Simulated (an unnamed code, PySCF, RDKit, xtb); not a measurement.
**BN2H6OF: a search for the lowest isomer**

Task: start from the formula BN2H6OF, draw up candidate structures, narrow them down in stages, and characterise the one that lies lowest at 298.15 K.

Plan: many cheap relaxations first (GFN2-xTB), then density-functional screening, relaxation at PBE0-D3(BJ)/def2-SVP, vibrations and a final energy. The numbers are computed, not measured.

4 further runs of the same task are left out: 4 set aside as unsound or not needed.

**1. Possible bonding patterns**

All bonding patterns within simple valence rules are listed by program: one Lewis structure each, at most two rings and one unusual centre or charged pair. O–O, O–halogen and N–halogen bonds and N–N–N chains are not drawn. That gives 13 candidates.

```csv
label,SMILES,spin
c113,N[O+](N)[BH2-]F,singlet
c214,N[N@H+](O)[BH2-]F,singlet
c243,NO[B@H-]([NH3+])F,singlet
c274,NN[OH+][BH2-]F,singlet
c277,N[NH2+][B@H-](O)F,singlet
c382,N[B@-]([NH3+])(O)F,singlet
c433,ON[NH2+][BH2-]F,singlet
c444,NN[B@H-]([OH2+])F,singlet
c717,N[B@H-](F)[NH2+]O,singlet
c806,NO[NH2+][BH2-]F,singlet
c811,N[B-](N)([OH2+])F,singlet
c840,N[OH+][B@H-](N)F,singlet
c995,[NH3+][B@H-](F)NO,singlet
```

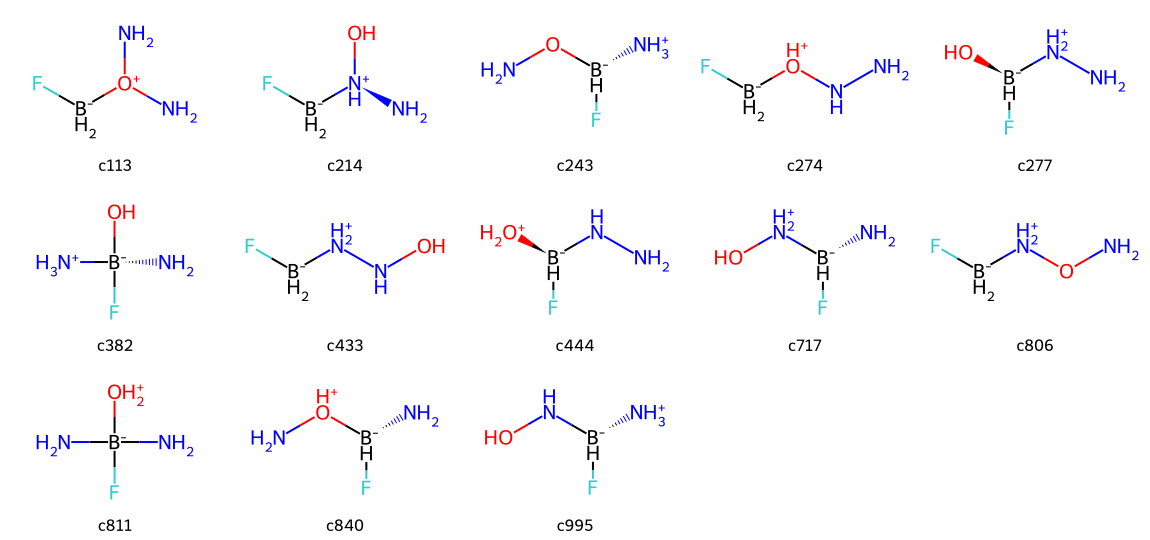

Structural formulas of the candidates.

Candidates are built by distance geometry, with a force field where one applies, in up to four conformers (letters a to d).

**2. Search with GFN2-xTB**

All 43 starts are relaxed the same way. One of them, c995d (enumerated, embedded by distance geometry and UFF), in full:

The input, start.xyz:

```xyz
11
c995d
B     -0.821172     1.742525     0.501073
F     -1.187572     1.805643     1.921866
N     -2.089314     1.786141    -0.341891
N      0.102767     2.926274     0.158799
O      1.240542     2.805812     0.932010
H     -2.589999     2.756048    -0.107806
H     -1.907914     1.767715    -1.305247
H     -2.809407     1.063961    -0.022810
H     -0.243322     0.726395     0.272713
H      0.393854     2.824971    -0.879317
H      1.878951     2.202214     0.432229
```

Launch:

```console
xtb start.xyz --gfn 2 --opt
```

The program printed (excerpt; [...] marks lines left out):

```text
* xtb version 6.7.1
[...]
          :  # basis functions                  26          :
[...]
          :  # electrons                        32          :
[...]
          :  Hamiltonian                  GFN2-xTB          :
[...]
          :  net charge                          0          :
          :  unpaired electrons                  0          :
[...]
   *** convergence criteria satisfied after 11 iterations ***
[...]
   *** GEOMETRY OPTIMIZATION CONVERGED AFTER 39 ITERATIONS ***
[...]
   *** convergence criteria satisfied after 3 iterations ***
[...]
         ::                     SUMMARY                     ::
         :::::::::::::::::::::::::::::::::::::::::::::::::::::
         :: total energy             -18.944387239918 Eh    ::
         :: gradient norm              0.000672434371 Eh/a0 ::
         :: HOMO-LUMO gap              7.979935191146 eV    ::
         ::.................................................::
         :: SCC energy               -19.064584120764 Eh    ::
         :: -> isotropic ES            0.096517862437 Eh    ::
         :: -> anisotropic ES         -0.003377521350 Eh    ::
         :: -> anisotropic XC          0.005720045714 Eh    ::
         :: -> dispersion             -0.004804920498 Eh    ::
         :: repulsion energy           0.120196880846 Eh    ::
         :: add. restraining           0.000000000000 Eh    ::
         :: total charge               0.000000000000 e     ::
         :::::::::::::::::::::::::::::::::::::::::::::::::::::
[...]
        16        2.0000           -0.3471141              -9.4455 (HOMO)
        17                         -0.0538569              -1.4655 (LUMO)
[...]
          | TOTAL ENERGY              -18.944387239918 Eh   |
          | GRADIENT NORM               0.000672434371 Eh/α |
          | HOMO-LUMO GAP               7.979935191146 eV   |
           -------------------------------------------------
[...]
```

**3. What the search left**

43 of the 43 relaxations converged; 4 ended on a minimum already found. 39 distinct structures remain, the lowest 22 here:

```csv
label,start,SMILES after,spin,energy (kcal/mol),note
c382a,drawn,N.NB(O)F,singlet,-30.2,fell apart
c811a,drawn,NB(N)F.O,singlet,-27.7,fell apart
c277c,drawn,N[NH2+][B@H-](O)F,singlet,0.0,
c277b,drawn,N[NH2+][B@H-](O)F,singlet,3.2,
c277a,drawn,N[NH2+][B@H-](O)F,singlet,3.8,
c444d,drawn,NNBF.O,singlet,8.7,fell apart
c444a,drawn,NNBF.O,singlet,9.7,fell apart
c444b,drawn,NNBF.O,singlet,10.1,fell apart
c444c,drawn,NNBF.O,singlet,11.8,fell apart
c243c,drawn,NO[B@H-]([NH3+])F,singlet,14.8,
c243a,drawn,NO[B@H-]([NH3+])F,singlet,17.9,
c243d,drawn,NO[B@H-]([NH3+])F,singlet,17.9,
c840a,drawn,NBF.NO,singlet,23.5,fell apart
c995d,drawn,[NH3+][B@H-](F)NO,singlet,23.6,
c840c,drawn,NBF.NO,singlet,24.2,fell apart
c717b,drawn,NBF.NO,singlet,25.0,fell apart
c840d,drawn,NBF.NO,singlet,25.5,fell apart
c840b,drawn,NBF.NO,singlet,25.7,fell apart
c995c,drawn,[NH3+][B@H-](F)NO,singlet,26.4,
c717c,drawn,NBF.NO,singlet,26.4,fell apart
c995b,drawn,[NH3+][B@H-](F)NO,singlet,27.1,
c717a,drawn,NBF.NO,singlet,27.1,fell apart
```

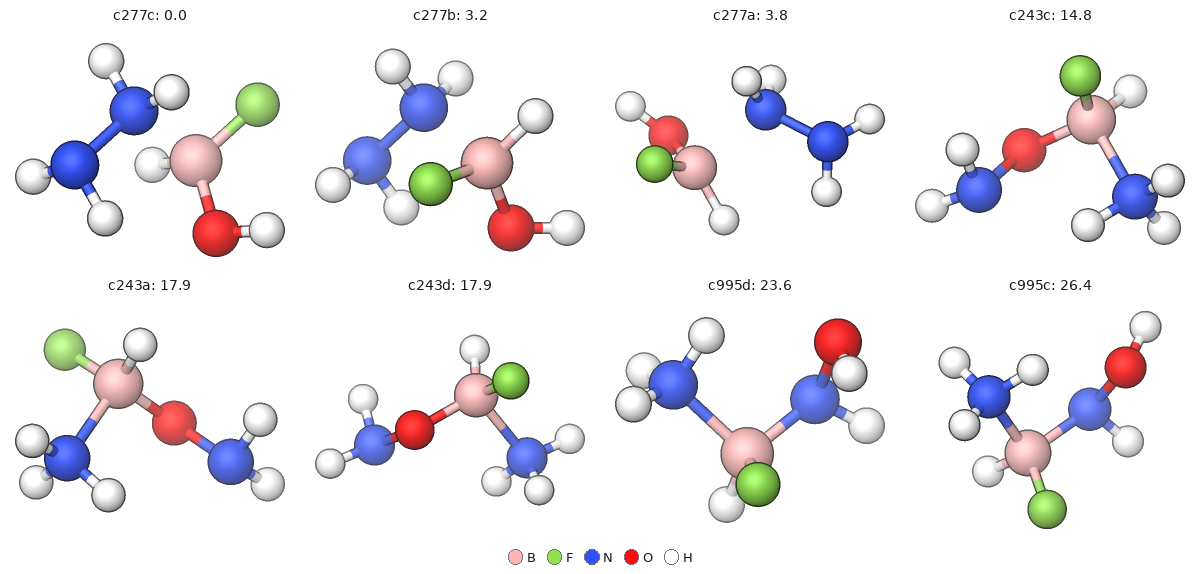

The 8 lowest minima that did not fall apart, with their GFN2-xTB energies in kcal/mol.

**4. Screening with a density functional**

A choice of the minima (the low ones first, few conformers of a pattern, up to a cap) and the lowest that fell apart get a single point at r2SCAN-D4/def2-SVP on the tight-binding geometry, and one at HF/STO-3G for comparison. The lowest singlets are also tried as triplets at the same geometry (label ending in t). Within 40 kcal/mol but not screened, among others: c277a, c243d, c995b. The first, c277c:

The input, input.yaml:

```yaml
crystal:
  periodic: [false, false, false]
  atoms:
    - {symbol: B, position_ang: [-1.993286, 2.293170, 0.030275]}
    - {symbol: F, position_ang: [-2.138566, 2.909156, 1.254347]}
    - {symbol: N, position_ang: [0.052161, 0.762861, -0.818521]}
    - {symbol: N, position_ang: [-0.554957, 1.274450, 0.385690]}
    - {symbol: O, position_ang: [-1.556305, 3.109515, -1.007580]}
    - {symbol: H, position_ang: [-0.588610, 0.070293, -1.204699]}
    - {symbol: H, position_ang: [0.025725, 1.547061, -1.476976]}
    - {symbol: H, position_ang: [-0.789394, 0.506685, 1.012023]}
    - {symbol: H, position_ang: [0.131532, 1.869250, 0.853223]}
    - {symbol: H, position_ang: [-2.823381, 1.495568, -0.242468]}
    - {symbol: H, position_ang: [-1.213398, 3.943253, -0.686023]}
basis:
  gaussian:
    orbitals: def2-SVP
hamiltonian:
  xc: {name: r2SCAN}
  dispersion: d4
scf:
  lower_state_search: "off"
```

Launch:

```console
dft run input.yaml --threads 2 --pin off --max-ram 4350MiB --events-out events.jsonl --progress --plain --runs-dir runs
```

The program printed (excerpt; [...] marks lines left out):

```text
Warning: RAYON_NUM_THREADS=2 ignored (pool sized by the plan → 2); use --threads N
Functional definition: r2SCAN
  name "r2SCAN"
[...]
1137 factors; their error is unknown
[...]
mean field -8509.28476337 eV, -312.7104472534 hartree, gradient 9.0e-6 eV, S^2 0.000000; 0 other end points of the search recorded, 0 dependent functions left out
reference -8509.28477253 eV, -312.7104475901 hartree; 21, 21 occupied and 79, 79 virtual orbitals, 1137 factors
Total energy: -8509.32693493 eV, -312.7119970299 hartree
Checks for a lower state left out: stability, starts, cluster_reference, orbital_swaps, neighbouring_geometries, increment
```

Wall time 1.6 s (2 threads of Arm Neoverse V2, shared host).

Relative energies in kcal/mol, each column from its lowest structure that stays in one piece:

```csv
label,SMILES,spin,GFN2-xTB,HF/STO-3G,r2SCAN-D4/def2-SVP
c382a,N.NB(O)F,singlet,-30.2,-37.6,-50.1
c277b,N[NH2+][B@H-](O)F,singlet,3.2,2.1,0.0
c277c,N[NH2+][B@H-](O)F,singlet,0.0,0.9,1.1
c243c,NO[B@H-]([NH3+])F,singlet,14.8,0.0,12.8
c243a,NO[B@H-]([NH3+])F,singlet,17.9,0.6,15.8
c995d,[NH3+][B@H-](F)NO,singlet,23.6,16.7,23.9
c995c,[NH3+][B@H-](F)NO,singlet,26.4,15.9,26.4
c243ct,NO[B@H-]([NH3+])F,triplet,–,–,146.6
c277bt,N[NH2+][B@H-](O)F,triplet,–,–,151.2
```

**5. Relaxing the best candidates**

4 candidates are relaxed at PBE0-D3(BJ)/def2-SVP (chosen among the lowest in one piece). The first, c277b:

The input, input.yaml:

```yaml
crystal:
  periodic: [false, false, false]
  atoms:
    - symbol: B
      position_ang: [-1.213368, 1.762292, -0.602136]
    - symbol: F
      position_ang: [-1.227331, 2.638888, 0.461276]
    - symbol: N
      position_ang: [-2.829084, 0.252773, 0.826899]
    - symbol: "N"
      position_ang: [-2.808079, 1.057968, -0.372146]
    - symbol: O
      position_ang: [-0.352841, 0.668599, -0.406427]
    - symbol: H
      position_ang: [-2.643262, 0.893309, 1.599448]
    - symbol: H
      position_ang: [-1.987198, -0.327345, 0.767082]
    - symbol: H
      position_ang: [-3.491653, 1.808017, -0.277516]
    - symbol: H
      position_ang: [-3.074146, 0.460729, -1.154768]
    - symbol: H
      position_ang: [-1.261287, 2.300697, -1.663767]
    - symbol: H
      position_ang: [0.121637, 0.407787, -1.189771]
basis:
  gaussian:
    orbitals: def2-SVP
scf:
  lower_state_search: "off"
hamiltonian:
  xc: pbe0
  dispersion: d3bj
relax:
  f_tol: 0.003
```

Launch:

```console
dft run input.yaml --threads 2 --pin off --max-ram 4350MiB --events-out events.jsonl --progress --plain --runs-dir runs
```

The program printed (excerpt; [...] marks lines left out):

```text
Warning: RAYON_NUM_THREADS=2 ignored (pool sized by the plan → 2); use --threads N
[...]
Functional definition: PBE0
  name "PBE0"
[...]
1097 factors; integrals over basis functions are off by at most 3.1e-4 eV
[...]
mean field -8504.60726046 eV, -312.5385521920 hartree, gradient 3.9e-6 eV, S^2 0.000000; 0 other end points of the search recorded, 0 dependent functions left out
[...]
Atom 7 at    -3.487752     1.808973    -0.313046 Å, force    -0.000043     0.000418    -0.000185 eV/Å
Atom 8 at    -3.069790     0.454025    -1.123916 Å, force     0.000122     0.000196     0.000526 eV/Å
Atom 9 at    -1.413017     2.323781    -1.694520 Å, force     0.000052     0.000056    -0.000188 eV/Å
Atom 10 at     0.390064     0.677351    -0.891671 Å, force    -0.000214     0.000818     0.000162 eV/Å
Dipole moment:    -0.446299    -0.262434    -0.073167 e Å
Checks for a lower state left out: stability, starts, cluster_reference, orbital_swaps, neighbouring_geometries, increment
```

Wall time 30 s (2 threads of Arm Neoverse V2, shared host).

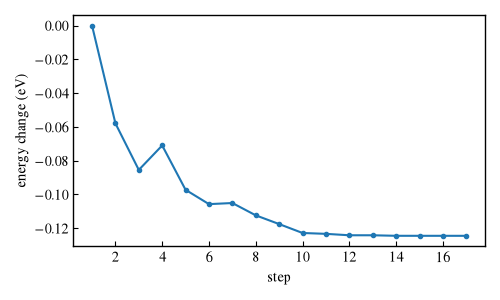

Energy along the run, all evaluated steps.

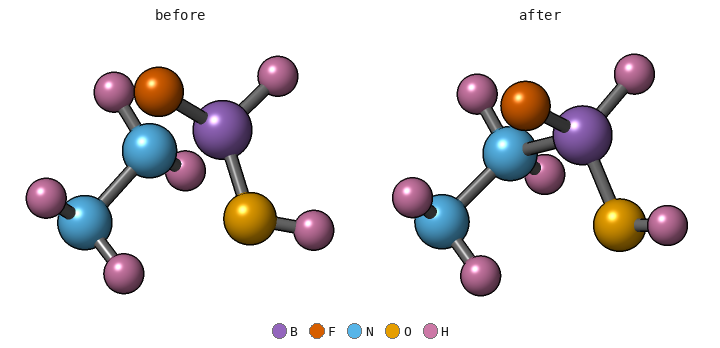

Before and after, at one scale.

After the run. Bond lengths: B1–F2 1.403 Å, B1–N4 1.631 Å, N3–N4 1.435 Å, B1–O5 1.425 Å, N3–H6 1.024 Å, N3–H7 1.025 Å, N4–H8 1.022 Å, N4–H9 1.022 Å, B1–H10 1.234 Å, O5–H11 0.959 Å. Some angles: F2–B1–N4 102.8°, F2–B1–O5 114.4°, N4–B1–O5 100.8°, B1–N4–N3 113.7°, F2–B1–H10 112.5°, N4–B1–H10 105.9°, O5–B1–H10 118.0°, B1–N4–H8 110.7°, B1–N4–H9 109.7°, N3–N4–H8 108.3°.

**6. After refinement**

```csv
label,spin,r2SCAN-D4/def2-SVP (kcal/mol),"PBE0-D3(BJ)/def2-SVP, relaxed (kcal/mol)",time
c277b,singlet,0.0,0.0,30 s
c277c,singlet,1.1,1.3,21 s
c243c,singlet,12.8,13.8,17 s
c243a,singlet,15.8,16.2,21 s
```

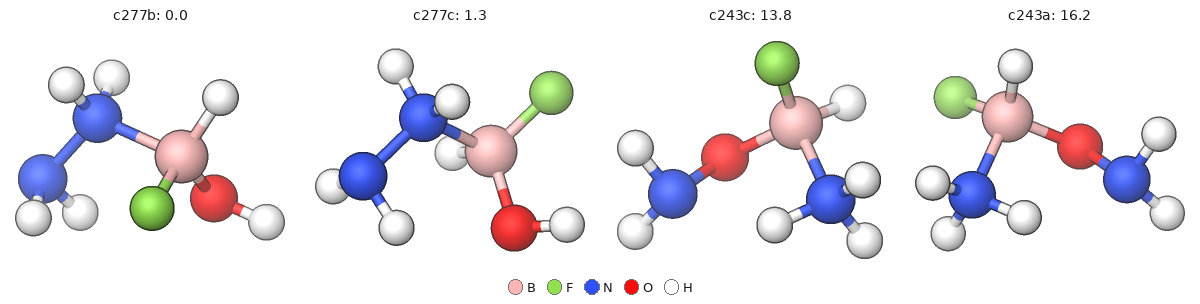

The relaxed structures, with energies at PBE0-D3(BJ)/def2-SVP in kcal/mol.

**7. Vibrations and thermal terms**

The lowest few in one piece go on as finalists (c243a drops out). Harmonic vibrations at PBE0-D3(BJ)/def2-SVP test each finalist and give the zero-point energy and the thermal terms. The first, c277b:

The input, input.yaml:

```yaml
crystal:
  periodic: [false, false, false]
  atoms:
    - {symbol: B, position_ang: [-1.308381, 1.679143, -0.647826]}
    - {symbol: F, position_ang: [-1.083634, 2.499709, 0.467669]}
    - {symbol: N, position_ang: [-2.866939, 0.306580, 0.863831]}
    - {symbol: "N", position_ang: [-2.789377, 1.064032, -0.352806]}
    - {symbol: O, position_ang: [-0.524236, 0.489012, -0.671297]}
    - {symbol: H, position_ang: [-2.534851, 0.964373, 1.574681]}
    - {symbol: H, position_ang: [-2.078698, -0.343264, 0.777075]}
    - {symbol: H, position_ang: [-3.487752, 1.808973, -0.313046]}
    - {symbol: H, position_ang: [-3.069790, 0.454025, -1.123916]}
    - {symbol: H, position_ang: [-1.413017, 2.323781, -1.694520]}
    - {symbol: H, position_ang: [0.390064, 0.677351, -0.891671]}
basis:
  gaussian: {orbitals: def2-SVP}
hamiltonian: {xc: pbe0, dispersion: d3bj}
scf: {lower_state_search: off}
phonons: {}
```

Launch:

```console
dft run input.yaml --threads 2 --pin off --max-ram 4350MiB --events-out events.jsonl --progress --plain --runs-dir runs
```

The program printed (excerpt; [...] marks lines left out):

```text
Warning: RAYON_NUM_THREADS=2 ignored (pool sized by the plan → 2); use --threads N
Functional definition: PBE0
  name "PBE0"
[...]
1096 factors; integrals over basis functions are off by at most 4.2e-4 eV
[...]
mean field -8504.73128881 eV, -312.5431101497 hartree, gradient 5.3e-6 eV, S^2 0.000000; 0 other end points of the search recorded, 0 dependent functions left out
[...]
Atom 10 at     0.390064     0.677351    -0.891671 Å, force    -0.000269     0.000797     0.000183 eV/Å
Dipole moment:    -0.446300    -0.262435    -0.073165 e Å
Vibrations: 97.40 172.26 234.00 286.74 349.30 443.72 637.66 664.88 772.87 937.43 1010.84 1039.03 1063.87 1151.82 1176.52 1205.42 1271.08 1313.40 1504.85 1608.95 1689.95 2445.08 3480.86 3510.93 3549.23 3585.85 3959.89 cm⁻¹, zero-point energy 2.427847 eV
Checks for a lower state left out: stability, starts, cluster_reference, orbital_swaps, neighbouring_geometries, increment
```

Wall time 94 s (2 threads of Arm Neoverse V2, shared host).

**8. Thermal terms of the finalists**

At 298.15 K and 1 atm, ideal gas, rigid rotor and harmonic oscillator:

```csv
label,SMILES,spin,point group,lowest mode (cm⁻¹),zero-point (kcal/mol),G − E (kcal/mol)
c277b,N[NH2+][B@H-](O)F,singlet,C1,97,56.0,37.1
c277c,N[NH2+][B@H-](O)F,singlet,C1,102,55.8,36.9
c243c,NO[B@H-]([NH3+])F,singlet,C1,153,55.6,37.2
```

Chiral structures get −RT ln 2 for their mirror image.

**9. Last filter: a higher level**

Single points at CCSD(T)/def2-SVP + MP2/def2-TZVPP - MP2/def2-SVP on the refined geometries decide the order.

c277b, CCSD(T)/def2-SVP:

Edit input.yaml of step 7 so:

```diff
@@ -5,3 +5,3 @@
     - {symbol: F, position_ang: [-1.083634, 2.499709, 0.467669]}
-    - {symbol: N, position_ang: [-2.866939, 0.306580, 0.863831]}
+    - {symbol: "N", position_ang: [-2.866939, 0.306580, 0.863831]}
     - {symbol: "N", position_ang: [-2.789377, 1.064032, -0.352806]}
@@ -15,5 +15,6 @@
 basis:
-  gaussian: {orbitals: def2-SVP}
-hamiltonian: {xc: pbe0, dispersion: d3bj}
-scf: {lower_state_search: off}
-phonons: {}
+  gaussian:
+    orbitals: def2-SVP
+correlation:
+  method: ccsd_t
+  frozen_orbitals: {H: 0, F: 1, B: 1, "N": 1, O: 1}
```

Launch:

```console
dft run input.yaml --threads 2 --pin off --max-ram 4350MiB --events-out events.jsonl --progress --plain --runs-dir runs
```

The program printed (excerpt; [...] marks lines left out):

```text
Warning: RAYON_NUM_THREADS=2 ignored (pool sized by the plan → 2); use --threads N
Functional definition: HF
  name "HF"
[...]
996 factors; integrals over basis functions are off by at most 1.2e-3 eV
[...]
mean field -8468.65624999 eV, -311.2173769257 hartree, gradient 1.2e-6 eV, S^2 0.000000; 0 other end points of the search recorded, 0 dependent functions left out
5 core orbitals not correlated: weight in the atoms' cores, before any rotation towards them, 1.000 or more for the frozen orbitals, at most 0.000 for the correlated occupied ones
reference -8468.65624999 eV, -311.2173769257 hartree; 16, 16 occupied and 79, 79 virtual orbitals, 996 factors
second order -22.31963353 eV of doubles, -0.00000000 eV of singles
cycle   1  -22.76197637 eV  change   -4.4e-1 eV  update   9.2e-2
[...]
cycle   9  -23.35759763 eV  change    3.8e-6 eV  update   1.8e-5
perturbative correction -0.52284114 eV, -0.0192140574 hartree
Total energy: -8492.53668875 eV, -312.0949668636 hartree
```

Run time: 9.9 s. Hardware: 2 threads of Arm Neoverse V2, shared host.

**10. c277b at MP2/def2-TZVPP**

The input, input.yaml:

```yaml
basis:
  gaussian: {orbitals: def2-TZVPP}
crystal:
  periodic: [false, false, false]
  atoms:
    - symbol: B
      position_ang: [-1.308381, 1.679143, -0.647826]
    - symbol: F
      position_ang: [-1.083634, 2.499709, 0.467669]
    - symbol: "N"
      position_ang: [-2.866939, 0.306580, 0.863831]
    - symbol: "N"
      position_ang: [-2.789377, 1.064032, -0.352806]
    - symbol: O
      position_ang: [-0.524236, 0.489012, -0.671297]
    - symbol: H
      position_ang: [-2.534851, 0.964373, 1.574681]
    - symbol: H
      position_ang: [-2.078698, -0.343264, 0.777075]
    - symbol: H
      position_ang: [-3.487752, 1.808973, -0.313046]
    - symbol: H
      position_ang: [-3.069790, 0.454025, -1.123916]
    - symbol: H
      position_ang: [-1.413017, 2.323781, -1.694520]
    - symbol: H
      position_ang: [0.390064, 0.677351, -0.891671]
correlation: {method: mp2, frozen_orbitals: {H: 0, F: 1, B: 1, "N": 1, O: 1}}
```

Launch:

```console
dft run input.yaml --threads 2 --pin off --max-ram 4350MiB --events-out events.jsonl --progress --plain --runs-dir runs
```

The program printed (excerpt; [...] marks lines left out):

```text
Warning: RAYON_NUM_THREADS=2 ignored (pool sized by the plan → 2); use --threads N
Functional definition: HF
  name "HF"
[...]
1450 factors; integrals over basis functions are off by at most 1.2e-3 eV
[...]
mean field -8478.91481303 eV, -311.5943721638 hartree, gradient 2.4e-6 eV, S^2 0.000000; 0 other end points of the search recorded, 0 dependent functions left out
5 core orbitals not correlated: weight in the atoms' cores, before any rotation towards them, 1.000 or more for the frozen orbitals, at most 0.000 for the correlated occupied ones
reference -8478.91481303 eV, -311.5943721638 hartree; 16, 16 occupied and 218, 218 virtual orbitals, 1450 factors
second order -28.45954206 eV of doubles, -0.00000000 eV of singles
Total energy: -8507.37435509 eV, -312.6402410441 hartree
```

It took 5.1 s on 2 threads of Arm Neoverse V2, shared host.

[end of part 1 of 2]
